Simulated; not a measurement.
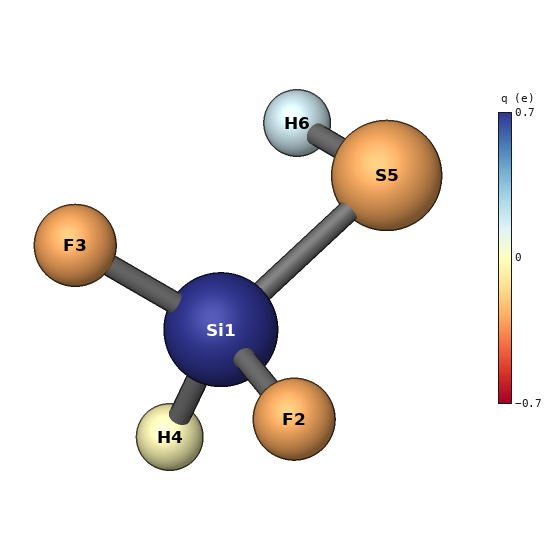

Atoms are coloured by their Mulliken charges. The computed structure is the end point of a PBE0-D4/def2-TZVP optimisation. Properties computed with RKS PBE0-D4/def2-TZVP.

Give the Mulliken charges atom by atom.

```
atom  value (e)
 Si1       0.70
  F2      −0.28
  F3      −0.28
  H4      −0.03
  S5      −0.28
  H6       0.18
```

Mulliken values depend strongly on the basis set and can even reverse the polarity of a bond.

The PBE0-D4/def2-TZVP relaxation behind this (6 atoms in its input) took 9.5 s of wall time on 4 threads of Arm Neoverse V2. The host was shared, so the time is rough. The program was a development build.
